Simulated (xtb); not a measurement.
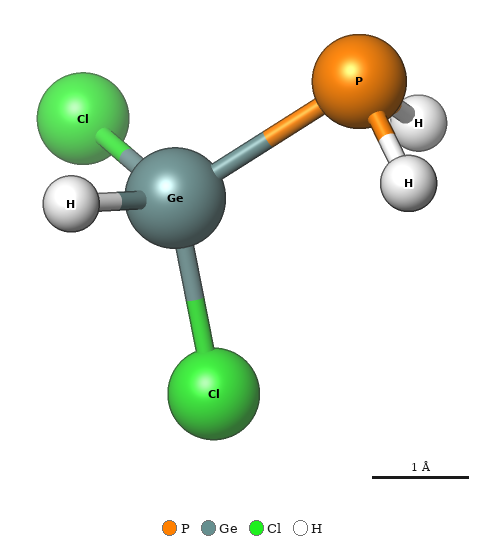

Figure 1. The structure as given in the input (ball-and-stick view, seen at a tilt). Sticks mark near contacts. Bond lengths as drawn: Cl–Ge 2.13 to 2.14 Å, Ge–H 1.54 Å, Ge–P 2.34 Å and H–P 1.39 Å.

# Energy and gradient calculation of GePH₃Cl₂

- system: GePH₃Cl₂
- method: GFN0-xTB (xtb 6.7.1)

The geometry comes from this level: GFN2-xTB.

## Input (coord)
```
$coord
     -0.577254639289      3.128914030849     -0.164462864626  p
      1.058945828457     -0.973851461065     -0.031520631759  ge
      2.574600666713     -1.779838550479      3.599984959196  cl
     -1.718800396653     -3.824975751594     -0.738221510585  cl
     -2.053376407018      2.549335028426     -2.261850993087  h
     -2.493361340615      2.445192221698      1.506905406299  h
      3.209246288407     -1.544775517837     -1.910834365438  h
$end
```

## File .CHRG
```
0
```

## File .UHF
```
0
```

Run on 1 thread of Intel Xeon @ 2.50GHz (Skylake/Cascade Lake), 16 GiB of memory available, shared host.

Launched with:
```bash
xtb coord --gfn 0 --grad > run.log 2> xtb.err
```

## Output
```
* xtb version 6.7.1
   ID    Z sym.   atoms
    1   15 p      1
    2   32 ge     2
    3   17 cl     3, 4
    4    1 h      5-7

           -------------------------------------------------
          |                Calculation Setup                |
           -------------------------------------------------

          program call               : xtb coord --gfn 0 --grad
          coordinate file            : coord
          omp threads                :                     1

           -------------------------------------------------
          |                 G F N 0 - x T B                 |
           -------------------------------------------------

      * Hamiltonian:
        H0-scaling (s, p, d)           2.000000    2.486800    2.270000
        zeta-weighting                 1.000000
      * Dispersion:
        s8                             2.850000
        a1                             0.800000
        a2                             4.600000
        s9                             0.000000
      * Repulsion:
        kExp                           1.500000
        rExp                           1.000000
      * Coulomb:
        alpha                          0.000000
        third order                    atomic
        anisotropic                    false
      * Polar bond correction:
        rad-shift                      0.053700
        strength                      -0.012900
        en-exp                         3.484700
        en-scale                       0.509700

          ...................................................
          :                      SETUP                      :
          :.................................................:
          :  # basis functions                  46          :
          :  # atomic orbitals                  42          :
          :  # shells                           18          :
          :  # electrons                        26          :
          :  electronic temp.          300.0000000     K    :
          :  accuracy                    1.0000000          :
          :  -> integral cutoff          0.2500000E+02      :
          :  -> integral neglect         0.1000000E-07      :
          ...................................................
  Checking positiv definite overlap ...  done.

         #    Occupation            Energy/Eh            Energy/eV
      -------------------------------------------------------------
         1        2.0000           -0.9705494             -26.4100
       ...           ...                  ...                  ...
         7        2.0000           -0.4825829             -13.1317
         8        2.0000           -0.4724588             -12.8563
         9        2.0000           -0.4588983             -12.4873
        10        2.0000           -0.4541287             -12.3575
        11        2.0000           -0.4512610             -12.2794
        12        2.0000           -0.4450221             -12.1097
        13        2.0000           -0.4101015             -11.1594 (HOMO)
        14                         -0.2211309              -6.0173 (LUMO)
        15                         -0.2190428              -5.9605
        16                         -0.1680547              -4.5730
        17                         -0.1624546              -4.4206
        18                         -0.1192345              -3.2445
       ...                                ...                  ...
        42                          1.3632982              37.0972
      -------------------------------------------------------------
                  HL-Gap            0.1889706 Eh            5.1422 eV
             Fermi-level            0.0000000 Eh            0.0000 eV

 EHT (total)                   0 d,  0 h,  0 min,  0.004 sec
 EHT setup                      ...        0 min,  0.000 sec (  1.577%)
 Coordination number            ...        0 min,  0.000 sec (  0.775%)
 EEQ model density              ...        0 min,  0.000 sec (  0.701%)
 D4 Dispersion                  ...        0 min,  0.000 sec (  2.727%)
 Integral evaluation            ...        0 min,  0.001 sec ( 32.470%)
 Cholesky factorization         ...        0 min,  0.000 sec (  1.401%)
 Zeroth order Hamiltonian       ...        0 min,  0.000 sec ( 11.114%)
 Gradient calculation           ...        0 min,  0.002 sec ( 46.509%)

         :::::::::::::::::::::::::::::::::::::::::::::::::::::
         ::                     SUMMARY                     ::
         :::::::::::::::::::::::::::::::::::::::::::::::::::::
         :: total energy             -14.788161313520 Eh    ::
         :: gradient norm              0.023284221965 Eh/a0 ::
         :: HOMO-LUMO gap              5.142151937548 eV    ::
         ::.................................................::
         :: H0 energy                -14.716216192140 Eh    ::
         :: repulsion energy           0.043451125200 Eh    ::
         :: electrostat energy        -0.113152008304 Eh    ::
         :: -> Gsolv                   0.000000000000 Eh    ::
         ::    -> Gsasa                0.000000000000 Eh    ::
         ::    -> Gshift               0.000000000000 Eh    ::
         :: dispersion energy         -0.002244238276 Eh    ::
         :: short-range corr.          0.000000000000 Eh    ::
         :: add. restraining           0.000000000000 Eh    ::
         :: total charge              -0.000000000000 e     ::
         :::::::::::::::::::::::::::::::::::::::::::::::::::::

           -------------------------------------------------
          |                Property Printout                |
           -------------------------------------------------

    * Orbital Energies and Occupations

         #    Occupation            Energy/Eh            Energy/eV
      -------------------------------------------------------------
         1        2.0000           -0.9705494             -26.4100
         2        2.0000           -0.9703555             -26.4047
         3        2.0000           -0.6347305             -17.2719
         4        2.0000           -0.6080751             -16.5466
         5        2.0000           -0.5062881             -13.7768
         6        2.0000           -0.4936562             -13.4331
         7        2.0000           -0.4825829             -13.1317
         8        2.0000           -0.4724588             -12.8563
         9        2.0000           -0.4588983             -12.4873
        10        2.0000           -0.4541287             -12.3575
        11        2.0000           -0.4512610             -12.2794
        12        2.0000           -0.4450221             -12.1097
        13        2.0000           -0.4101015             -11.1594 (HOMO)
        14                         -0.2211309              -6.0173 (LUMO)
        15                         -0.2190428              -5.9605
        16                         -0.1680547              -4.5730
        17                         -0.1624546              -4.4206
        18                         -0.1192345              -3.2445
        19                         -0.1005061              -2.7349
        20                         -0.0975021              -2.6532
        21                         -0.0798210              -2.1720
        22                         -0.0684857              -1.8636
        23                         -0.0646540              -1.7593
        24                         -0.0639206              -1.7394
       ...                                ...                  ...
        42                          1.3632982              37.0972
      -------------------------------------------------------------
                  HL-Gap            0.1889706 Eh            5.1422 eV
             Fermi-level            0.0000000 Eh            0.0000 eV

     #   Z          covCN         q      C6AA      α(0)
     1  15 p        2.892     0.039   162.206    22.827
     2  32 ge       3.495     0.613   176.570    23.829
     3  17 cl       0.817    -0.297   106.507    15.775
     4  17 cl       0.816    -0.296   106.467    15.772
     5   1 h        0.977     0.004     2.985     2.700
     6   1 h        0.977     0.014     2.818     2.623
     7   1 h        0.927    -0.076     4.800     3.426

 Mol. C6AA /au·bohr⁶  :       2715.954663
 Mol. C8AA /au·bohr⁸  :     139919.766802
 Mol. α(0) /au        :         86.952096

Wiberg/Mayer (AO) data.
largest (>0.10) Wiberg bond orders for each atom

 ---------------------------------------------------------------------------
     #   Z sym  total        # sym  WBO       # sym  WBO       # sym  WBO
 ---------------------------------------------------------------------------
     1  15 p    3.121 --     2 ge   1.035     5 h    0.941     6 h    0.932
     2  32 ge   4.177 --     3 cl   1.114     4 cl   1.098     1 p    1.035
                             7 h    0.837
     3  17 cl   1.281 --     2 ge   1.114
     4  17 cl   1.275 --     2 ge   1.098
     5   1 h    0.980 --     1 p    0.941
     6   1 h    0.979 --     1 p    0.932
     7   1 h    0.977 --     2 ge   0.837
 ---------------------------------------------------------------------------

Topologies differ in total number of bonds
Writing topology from bond orders to xtbtopo.mol

 dipole moment from electron density (au)
     X       Y       Z
  -0.1158   0.6728  -0.2658  total (Debye):    1.862

           -------------------------------------------------
          | TOTAL ENERGY              -14.788161313520 Eh   |
          | GRADIENT NORM               0.023284221965 Eh/α |
          | HOMO-LUMO GAP               5.142151937548 eV   |
           -------------------------------------------------

------------------------------------------------------------------------
------------------------------------------------------------------------
 total:
 *  cpu-time:     0 d,  0 h,  0 min,  0.016 sec
 * ratio c/w:     1.000 speedup
 SCF:
 *  cpu-time:     0 d,  0 h,  0 min,  0.004 sec
 * ratio c/w:     1.000 speedup
```

## Standard error
```
normal termination of xtb
```

## Results in brief

| quantity | value |
| --- | --- |
| outcome | converged |
| electrons treated | 26 |
| total energy | −14.788161 hartree |
| dispersion energy | −0.002244 hartree |
| basis functions | 46 |
| largest force | 0.767 eV/Å |
| HOMO | −11.16 eV |
| LUMO | −6.02 eV |
| dipole moment | 1.86 D |
| peak memory | 0.07 GiB |
